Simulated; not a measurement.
## Frequency calculation of C$_{4}$H$_{9}$NO

- system: C$_{4}$H$_{9}$NO
- method: HF/6-31G*, RHF

The geometry was optimised with HF/6-31G*. Figures and captions count atoms from 1; the log counts them from 0 in places.

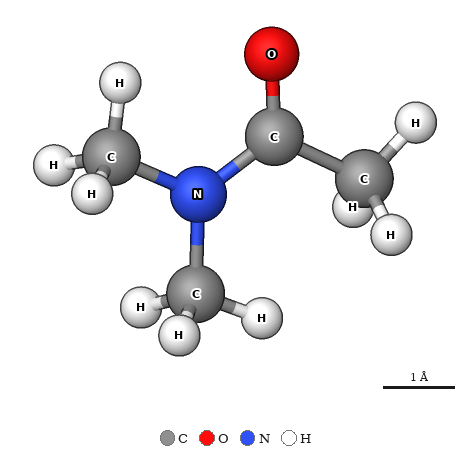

*The input geometry (ball-and-stick view, seen at a tilt).*

**Key numbers**

- outcome: converged
- total energy: −286.030063 hartree
- basis functions: 108
- largest force: 0.003 eV/Å
- zero-point energy: 0.140052 hartree
- dipole moment: 3.93 D
- wavenumbers, lowest and highest: 62i and 3379 cm⁻¹
- hardware: 1 thread of Arm Neoverse V1, 24 GiB of memory available, shared host
- wall time: 4.1 min
- peak memory: 0.23 GiB

**The input**
```yaml
crystal:
  periodic: [false, false, false]
  atoms:
    - {symbol: C, position_ang: [0.042082, -0.824531, 1.852126]}
    - {symbol: C, position_ang: [0.747587, -0.602930, 0.526471]}
    - {symbol: O, position_ang: [1.839980, -1.071407, 0.343737]}
    - {symbol: N, position_ang: [0.107099, 0.131163, -0.423373]}
    - {symbol: C, position_ang: [0.749863, 0.363035, -1.700582]}
    - {symbol: C, position_ang: [-1.202567, 0.725525, -0.285324]}
    - {symbol: H, position_ang: [0.698823, -1.419742, 2.468045]}
    - {symbol: H, position_ang: [-0.896461, -1.352220, 1.722037]}
    - {symbol: H, position_ang: [-0.164230, 0.112911, 2.356952]}
    - {symbol: H, position_ang: [1.714925, -0.112332, -1.707367]}
    - {symbol: H, position_ang: [0.144594, -0.042461, -2.506751]}
    - {symbol: H, position_ang: [0.873604, 1.428789, -1.872221]}
    - {symbol: H, position_ang: [-1.635114, 0.522627, 0.680099]}
    - {symbol: H, position_ang: [-1.144078, 1.803406, -0.408975]}
    - {symbol: H, position_ang: [-1.876106, 0.338198, -1.044863]}
basis:
  gaussian: {orbitals: "6-31G*"}
magnetization: {spin_polarized: false, initial_magnetization: 0}
hamiltonian: {xc: hf}
phonons: {temperatures: {t_min: 298.15, t_max: 298.15, t_step: 1}}
```

Launched with:
```bash
dft run in.yaml --threads 1 --pin off --max-ram 3480MiB --events-out events.jsonl --progress --plain --runs-dir runs
```

**The program's output**
```
Functional definition: HF
  name "HF"
  exchange = exact_x
  correlation = 0
1267 factors; integrals over basis functions are off by at most 3.9e-4 eV
mean field evaluation 1: about -7778.9876 eV, gradient 4.2e1 eV
mean field evaluation 2: about -7779.1037 eV, gradient 4.3e1 eV
mean field evaluation 4: about -7783.1795 eV, gradient 5.5e0 eV
mean field evaluation 8: about -7783.2726 eV, gradient 4.5e-1 eV
mean field -7783.27451849 eV, -286.0300628615 hartree, gradient 1.4e-5 eV, S^2 0.000000; 0 other end points of the search recorded, 0 dependent functions left out
the calculation of the forces begins
reference -7783.27451849 eV, -286.0300628615 hartree; 24, 24 occupied and 84, 84 virtual orbitals, 1267 factors
these checks for a lower state are left out or cut short: stability, starts, cluster_reference, orbital_swaps, neighbouring_geometries, increment
1267 factors; integrals over basis functions are off by at most 3.9e-4 eV
mean field evaluation 16: about -7783.2742 eV, gradient 1.4e-1 eV
mean field -7783.27432180 eV, -286.0300556332 hartree, gradient 2.5e-6 eV, S^2 0.000000; 0 other end points of the search recorded, 0 dependent functions left out
[... from here on the field's lines of each further geometry are left out, up to the last ...]
the calculation of the forces begins
reference -7783.27445499 eV, -286.0300605280 hartree; 24, 24 occupied and 84, 84 virtual orbitals, 1267 factors
these checks for a lower state are left out or cut short: stability, starts, cluster_reference, orbital_swaps, neighbouring_geometries, increment
1267 factors; integrals over basis functions are off by at most 3.9e-4 eV
mean field -7783.27445303 eV, -286.0300604560 hartree, gradient 2.5e-6 eV, S^2 0.000000; 0 other end points of the search recorded, 0 dependent functions left out
the calculation of the forces begins
reference -7783.27445303 eV, -286.0300604560 hartree; 24, 24 occupied and 84, 84 virtual orbitals, 1267 factors
WARN: phonons: modes at or below zero, which the zero-point energy, F, S and C_V leave out: 1, the lowest at -62.06 cm⁻¹. A minimum has none, and a first-order saddle one
Total energy: -7783.27451849 eV, -286.0300628615 hartree
Atom 0 at     0.042082    -0.824531     1.852126 Å, force     0.000509    -0.001154    -0.000830 eV/Å
Atom 1 at     0.747587    -0.602930     0.526471 Å, force     0.000758     0.001841     0.001971 eV/Å
Atom 2 at     1.839980    -1.071407     0.343737 Å, force    -0.000021    -0.000936    -0.000154 eV/Å
Atom 3 at     0.107099     0.131163    -0.423373 Å, force    -0.000379     0.000575    -0.001548 eV/Å
Atom 4 at     0.749863     0.363035    -1.700582 Å, force     0.000284    -0.000630     0.000799 eV/Å
Atom 5 at    -1.202567     0.725525    -0.285324 Å, force     0.000779    -0.000742    -0.000336 eV/Å
Atom 6 at     0.698823    -1.419742     2.468045 Å, force    -0.000570     0.000339    -0.000261 eV/Å
Atom 7 at    -0.896461    -1.352220     1.722037 Å, force     0.000020     0.000196     0.000739 eV/Å
Atom 8 at    -0.164230     0.112911     2.356952 Å, force     0.000003    -0.000412    -0.000077 eV/Å
Atom 9 at     1.714925    -0.112332    -1.707367 Å, force    -0.000868     0.000461    -0.000149 eV/Å
Atom 10 at     0.144594    -0.042461    -2.506751 Å, force     0.000201     0.000367     0.000015 eV/Å
Atom 11 at     0.873604     1.428789    -1.872221 Å, force    -0.000006    -0.000347    -0.000095 eV/Å
Atom 12 at    -1.635114     0.522627     0.680099 Å, force    -0.000034     0.000362    -0.000540 eV/Å
Atom 13 at    -1.144078     1.803406    -0.408975 Å, force    -0.000405    -0.000311     0.000024 eV/Å
Atom 14 at    -1.876106     0.338198    -1.044863 Å, force    -0.000273     0.000391     0.000443 eV/Å
Dipole moment:    -0.728245     0.373804    -0.020779 e Å
Vibrations: -62.06 79.77 143.68 212.58 274.78 348.15 435.46 500.66 638.96 651.14 788.93 1053.49 1126.68 1163.88 1182.12 1237.42 1286.64 1313.35 1407.81 1538.34 1581.40 1592.84 1616.11 1627.62 1637.68 1645.39 1655.11 1657.38 1690.88 1934.26 3193.12 3202.88 3221.28 3239.92 3240.93 3281.55 3338.39 3356.53 3378.70 cm⁻¹, zero-point energy 3.811014 eV
```

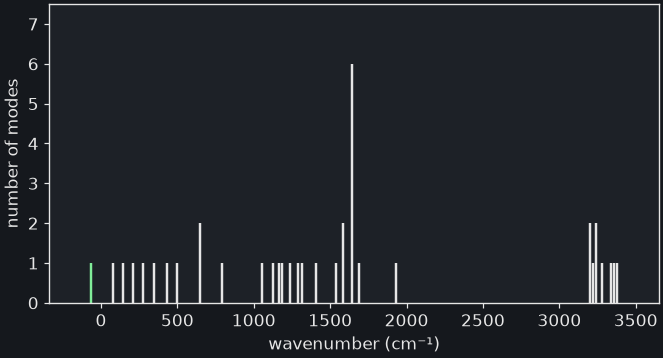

*Harmonic vibrational wavenumbers from the force constants; neighbouring modes closer than 16 cm⁻¹ are counted in one stick, and imaginary ones are drawn at negative wavenumbers.*

39 modes from 62i to 3379 cm⁻¹, 1 imaginary beyond 8i (62i cm⁻¹): not a clean minimum; so soft a mode can be a shallow saddle, an incomplete relaxation or noise of the force constants.

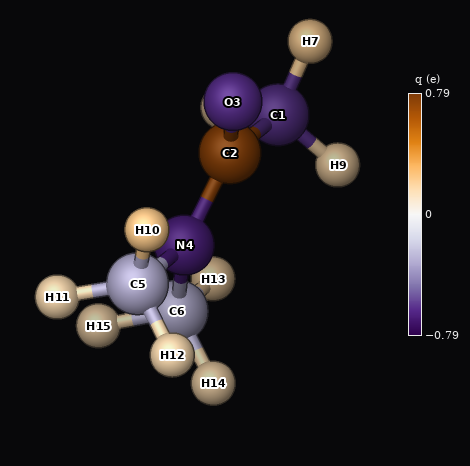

*Mulliken charges, as the colour of each atom (ball-and-stick view, seen at a tilt; atoms are numbered from 1 in the order of the input).*

By element: C −0.60 to +0.76, O −0.61, N −0.65 and H +0.16 to +0.24 e.
